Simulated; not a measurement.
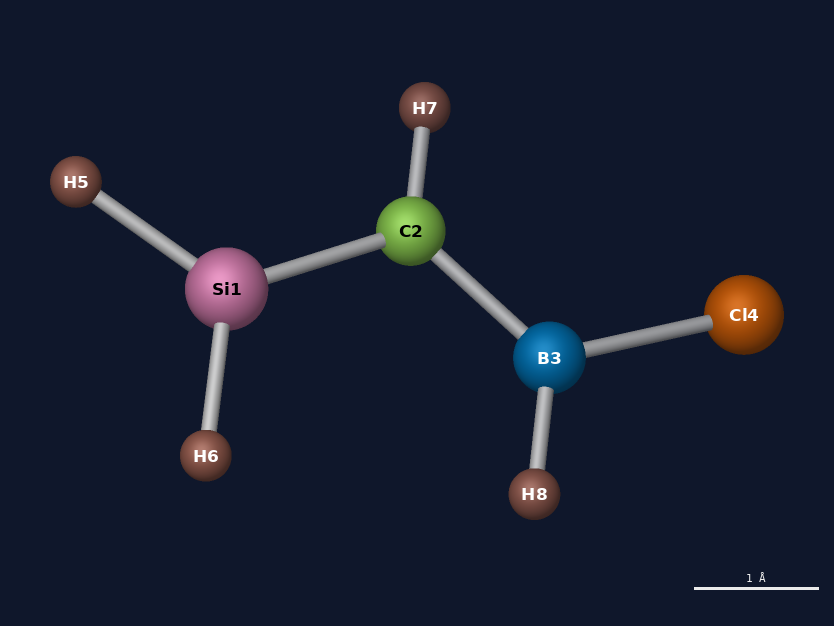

The computed structure is the end point of a PBE-D4/def2-SVP optimisation. No frequency run is at hand to confirm it as a minimum.

What is the geometry at Si1?

Si1 has 3 neighbours (C2 at 1.74, H5 at 1.50, H6 at 1.49 Å); the arrangement is trigonal planar.

Describe the coordination of atom 3.

B3 has 3 neighbours (C2 at 1.52, Cl4 at 1.78, H8 at 1.22 Å); the arrangement is trigonal planar.

Describe the coordination of atom 2.

C2 has 3 neighbours (Si1 at 1.74, B3 at 1.52, H7 at 1.10 Å); the arrangement is trigonal planar.

What is the dihedral angle Si1–C2–B3–Cl4?

180° in size, that is anti.

Time and hardware: a run of the calculation behind this (8 atoms in its input) took 14 s of wall time on 2 threads of Intel Xeon Platinum 8259CL. The host was shared with other jobs. The program was a development build.
